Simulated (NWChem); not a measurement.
Single-point calculation, with input and output: CH$_{5}$ClGe

- system: CH$_{5}$ClGe, SMILES [H][Ge]([H])([CH3])[Cl]
- method: LR-CCSD(T)/6-31G, RHF (NWChem 7.3.0)

The geometry comes from this level: GFN2-xTB.

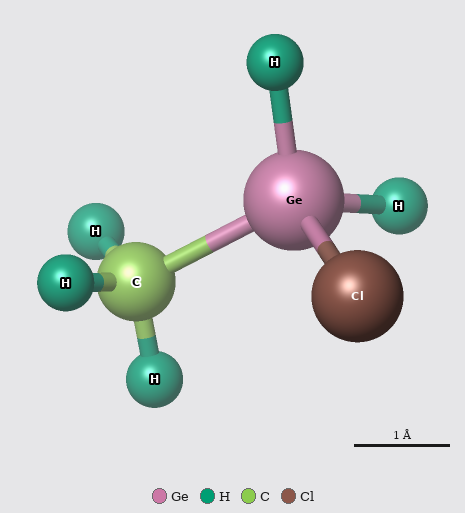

**Figure 1.** The input geometry (ball-and-stick view, seen at a tilt). Sticks mark near contacts. Bond lengths as drawn: Cl–Ge 2.10 Å, C–Ge 1.97 Å, C–H 1.09 Å and Ge–H 1.51 Å.

Results in brief:

- outcome: converged
- total energy: −2575.645291 hartree
- SCF energy: −2575.280972 hartree
- CCSD energy: −2575.639888 hartree
- correlation energy: −0.364319 hartree
- basis functions: 59
- hardware: 1 thread of INTEL XEON PLATINUM @ 2.10GHz (Emerald Rapids), 24 GiB of memory available, shared host
- wall time: 52 s
- peak memory: 0.58 GiB

Input file:
```
start ch5clge
title "CH5ClGe lr-ccsd(t)"
memory total 2200 mb

geometry units angstroms noautosym nocenter noautoz
 Ge    0.483850   -0.678830    0.346630
 H     0.506980   -0.747660    1.856740
 H     1.912190   -0.767860   -0.140000
 C    -0.455050    0.916670   -0.329980
 H    -0.006740    1.828520    0.052960
 H    -1.499870    0.894640   -0.028830
 H    -0.415750    0.944310   -1.416630
 Cl   -0.525610   -2.389780   -0.340890
end

basis spherical bse
 * library 6-31G
end

scf
 thresh 1e-07
 maxiter 60
 direct
 print low
end

tce
 scf
 lr-ccsd(t)
 freeze core 15
 maxiter 100
end

task tce energy
```

Command:
```bash
nwchem ch5clge.nw > ch5clge.out
```

Output:
```
Northwest Computational Chemistry Package (NWChem) 7.3.0
             --------------------------------------------------------

           Job information
           ---------------

    nwchem branch   = 7.3.0
    use scalapack   = T
    input           = ch5clge.nw
    prefix          = ch5clge.
    data base       = ./ch5clge.db
    status          = startup
    nproc           =        1

           Memory information
           ------------------

    heap     =     72089598 doubles =      550.0 Mbytes
    stack    =     72089595 doubles =      550.0 Mbytes
    global   =    144179200 doubles =     1100.0 Mbytes (distinct from heap & stack)
    total    =    288358393 doubles =     2200.0 Mbytes
    verify   = yes
    hardfail = no

           Directory information
           ---------------------

  0 permanent = .
  0 scratch   = .

                                NWChem Input Module
                                -------------------

                                CH5ClGe lr-ccsd(t)
                                ------------------

 Scaling coordinates for geometry "geometry" by  1.889725989
 (inverse scale =  0.529177249)

                             Geometry "geometry" -> ""
                             -------------------------

 Output coordinates in angstroms (scale by  1.889725989 to convert to a.u.)

  No.       Tag          Charge          X              Y              Z
 ---- ---------------- ---------- -------------- -------------- --------------
    1 Ge                  32.0000     0.48385000    -0.67883000     0.34663000
    2 H                    1.0000     0.50698000    -0.74766000     1.85674000
    3 H                    1.0000     1.91219000    -0.76786000    -0.14000000
    4 C                    6.0000    -0.45505000     0.91667000    -0.32998000
    5 H                    1.0000    -0.00674000     1.82852000     0.05296000
    6 H                    1.0000    -1.49987000     0.89464000    -0.02883000
    7 H                    1.0000    -0.41575000     0.94431000    -1.41663000
    8 Cl                  17.0000    -0.52561000    -2.38978000    -0.34089000

      Atomic Mass
      -----------

      Ge                73.921900
      H                  1.007825
      C                 12.000000
      Cl                34.968850

 Effective nuclear repulsion energy (a.u.)     273.4536206877

            Nuclear Dipole moment (a.u.)
            ----------------------------
        X                 Y               Z
 ---------------- ---------------- ----------------
     8.1529204216  -103.3620589385     6.8812293176

            XYZ format geometry
            -------------------
     8
 geometry
 Ge                    0.48385000    -0.67883000     0.34663000
 H                     0.50698000    -0.74766000     1.85674000
 H                     1.91219000    -0.76786000    -0.14000000
 C                    -0.45505000     0.91667000    -0.32998000
 H                    -0.00674000     1.82852000     0.05296000
 H                    -1.49987000     0.89464000    -0.02883000
 H                    -0.41575000     0.94431000    -1.41663000
 Cl                   -0.52561000    -2.38978000    -0.34089000

 ==============================================================================
                                internuclear distances
 ------------------------------------------------------------------------------
       center one      |      center two      | atomic units |  angstroms
 ------------------------------------------------------------------------------
    2 H                |   1 Ge               |     2.85699  |     1.51185
    3 H                |   1 Ge               |     2.85648  |     1.51159
    4 C                |   1 Ge               |     3.72470  |     1.97103
    5 H                |   4 C                |     2.05198  |     1.08586
    6 H                |   4 C                |     2.05522  |     1.08758
    7 H                |   4 C                |     2.05548  |     1.08771
    8 Cl               |   1 Ge               |     3.97249  |     2.10215
 ------------------------------------------------------------------------------
                         number of included internuclear distances:          7
 ==============================================================================

 ==============================================================================
                                 internuclear angles
 ------------------------------------------------------------------------------
        center 1       |       center 2       |       center 3       |  degrees
 ------------------------------------------------------------------------------
    2 H                |   1 Ge               |   3 H                |   107.72
    2 H                |   1 Ge               |   4 C                |   112.77
    2 H                |   1 Ge               |   8 Cl               |   107.28
    3 H                |   1 Ge               |   4 C                |   112.79
    3 H                |   1 Ge               |   8 Cl               |   107.49
    4 C                |   1 Ge               |   8 Cl               |   108.53
    1 Ge               |   4 C                |   5 H                |   111.22
    1 Ge               |   4 C                |   6 H                |   110.25
    1 Ge               |   4 C                |   7 H                |   110.26
    5 H                |   4 C                |   6 H                |   108.42
    5 H                |   4 C                |   7 H                |   108.42
    6 H                |   4 C                |   7 H                |   108.17
 ------------------------------------------------------------------------------
                            number of included internuclear angles:         12
 ==============================================================================

 Summary of "ao basis" -> "" (spherical)
 ------------------------------------------------------------------------------
       Tag                 Description            Shells   Functions and Types
 ---------------- ------------------------------  ------  ---------------------
 *                           6-31G                    on all atoms

                      Basis "ao basis" -> "ao basis" (spherical)
                      -----
  [basis functions not shown]

 Summary of "ao basis" -> "ao basis" (spherical)
 ------------------------------------------------------------------------------
       Tag                 Description            Shells   Functions and Types
 ---------------- ------------------------------  ------  ---------------------
 Ge                          6-31G                  11       27   5s4p2d
 H                           6-31G                   2        2   2s
 C                           6-31G                   5        9   3s2p
 Cl                          6-31G                   7       13   4s3p

                                 NWChem SCF Module
                                 -----------------

                                CH5ClGe lr-ccsd(t)

  ao basis        = "ao basis"
  functions       =    59
  atoms           =     8
  closed shells   =    30
  open shells     =     0
  charge          =   0.00
  wavefunction    = RHF
  input vectors   = atomic
  output vectors  = ./ch5clge.movecs
  use symmetry    = F
  symmetry adapt  = F

 Forming initial guess at       0.1s

 Starting SCF solution at       0.6s

       Final RHF  results
       ------------------

         Total SCF energy =  -2575.280971649163
      One-electron energy =  -4128.803721866469
      Two-electron energy =   1280.069129529574
 Nuclear repulsion energy =    273.453620687731

        Time for solution =      9.9s

                   NWChem Extensible Many-Electron Theory Module
                   ---------------------------------------------

              ======================================================
                   This portion of the program was automatically
                  generated by a Tensor Contraction Engine (TCE).
                  The development of this portion of the program
                 and TCE was supported by US Department of Energy,
                Office of Science, Office of Basic Energy Science.
                      TCE is a product of Battelle and PNNL.
              ======================================================

                                CH5ClGe lr-ccsd(t)

            General Information
            -------------------
      Number of processors :     1
         Wavefunction type : Restricted Hartree-Fock
          No. of electrons :    60
           Alpha electrons :    30
            Beta electrons :    30
           No. of orbitals :   118
            Alpha orbitals :    59
             Beta orbitals :    59
        Alpha frozen cores :    15
         Beta frozen cores :    15
     Alpha frozen virtuals :     0
      Beta frozen virtuals :     0
         Spin multiplicity : singlet
    Number of AO functions :    59
       Number of AO shells :    33
        Use of symmetry is : off
      Symmetry adaption is : off
         Schwarz screening : 0.10D-09

          Correlation Information
          -----------------------
          Calculation type : Coupled-cluster singles & doubles w/ perturbation
   Perturbative correction : locally renormalized (T)
            Max iterations :      100
        Residual threshold : 0.10D-06
     T(0) DIIS level shift : 0.00D+00
     L(0) DIIS level shift : 0.00D+00
     T(1) DIIS level shift : 0.00D+00
     L(1) DIIS level shift : 0.00D+00
     T(R) DIIS level shift : 0.00D+00
     T(I) DIIS level shift : 0.00D+00
   CC-T/L Amplitude update :  5-th order DIIS
                I/O scheme : Global Array Library
        L-threshold :  0.10D-06
        EOM-threshold :  0.10D-06
 no EOMCCSD initial starts read in
 TCE RESTART OPTIONS
 READ_INT:   F
 WRITE_INT:  F
 READ_TA:    F
 WRITE_TA:   F
 READ_XA:    F
 WRITE_XA:   F
 READ_IN3:   F
 WRITE_IN3:  F
 SLICE:      F
 D4D5:       F
 quantumc:   F
 qrotation:  F
 pwtce:      F
 qducc:      F
 nacto:                         0
 nrotv:                         0
 nrot:                          0

            Memory Information
            ------------------
          Available GA space size is     144175719 doubles
          Available MA space size is     144174932 doubles

 Maximum block size        24 doubles

 tile_dim =     15

 Block   Spin    Irrep     Size     Offset   Alpha
 -------------------------------------------------
   1    alpha     a     15 doubles       0       1
   2    beta      a     15 doubles      15       1
   3    alpha     a     14 doubles      30       3
   4    alpha     a     15 doubles      44       4
   5    beta      a     14 doubles      59       3
   6    beta      a     15 doubles      73       4

 Global array virtual files algorithm will be used

 Parallel file system coherency ......... OK

 Fock matrix recomputed
 1-e file size   =             1936
 1-e file name   = ./ch5clge.f1

 tce_ao2e: fast2e=1
 half-transformed integrals in memory

 2-e (intermediate) file size =        15727158
 2-e (intermediate) file name = ./ch5clge.v2i

 tce_mo2e: fast2e=1
 2-e integrals stored in memory

 2-e file size   =          5414777
 2-e file name   = ./ch5clge.v2
 T1-number-of-tasks                    2

 t1 file size   =              435
 t1 file name   = ./ch5clge.t1
 t1 file handle =       -999
 T2-number-of-boxes                    7

 t2 file size   =           331200
 t2 file name   = ./ch5clge.t2
 t2 file handle =       -996
CCSD iterations
 ---------------------------------------------------------
 Iter          Residuum       Correlation     Cpu    Wall
 ---------------------------------------------------------
NEW TASK SCHEDULING
CCSD_T1_NTS --- OK
CCSD_T2_NTS --- OK
    1   0.1717952874599  -0.3379545116140     0.2     0.2
    2   0.0447835884390  -0.3471744018831     0.2     0.2
    3   0.0168379897836  -0.3554949026524     0.2     0.2
    4   0.0071534016815  -0.3574587132219     0.2     0.2
    5   0.0031945769246  -0.3583413515163     0.2     0.2
 MICROCYCLE DIIS UPDATE:                    5                    5
    6   0.0005684545809  -0.3588943900681     0.2     0.2
    7   0.0002260188674  -0.3589171635048     0.2     0.2
    8   0.0001018461335  -0.3589163062673     0.2     0.2
    9   0.0000492736229  -0.3589154180606     0.2     0.2
   10   0.0000242392025  -0.3589156308815     0.2     0.2
 MICROCYCLE DIIS UPDATE:                   10                    5
   11   0.0000042855257  -0.3589155406852     0.2     0.2
   12   0.0000015708357  -0.3589160684264     0.2     0.2
   13   0.0000006762900  -0.3589162338233     0.2     0.2
   14   0.0000003102692  -0.3589162855349     0.2     0.2
   15   0.0000001505391  -0.3589163058106     0.2     0.2
 MICROCYCLE DIIS UPDATE:                   15                    5
   16   0.0000000347990  -0.3589163201949     0.2     0.2
 -----------------------------------------------------------------
 Iterations converged
 CCSD correlation energy / hartree =        -0.358916320194869
 CCSD total energy / hartree       =     -2575.639887969358369

 Singles contributions

 Doubles contributions
 LR-CCSD(T)

 LR-CCSD(T)IA correlation energy / hartree =        -0.364074500555160
 LR-CCSD(T)IA total energy / hartree       =     -2575.645046149718837

 LR-CCSD(T)IB correlation energy / hartree =        -0.363414990783310
 LR-CCSD(T)IB total energy / hartree       =     -2575.644386639946788

 LR-CCSD(T)IIA correlation energy / hartree =        -0.364520722013903
 LR-CCSD(T)IIA total energy / hartree       =     -2575.645492371177625

 LR-CCSD(T)IIB correlation energy / hartree =        -0.363861212242060
 LR-CCSD(T)IIB total energy / hartree       =     -2575.644832861405575

 LR-CCSD(T)IIIA correlation energy / hartree =        -0.365027983103464
 LR-CCSD(T)IIIA total energy / hartree       =     -2575.645999632266921

 LR-CCSD(T)IIIB correlation energy / hartree =        -0.364319043335262
 LR-CCSD(T)IIIB total energy / hartree       =     -2575.645290692498747

 Task  times  cpu:       50.8s     wall:       50.8s
 Total times  cpu:       50.8s     wall:       50.8s
```
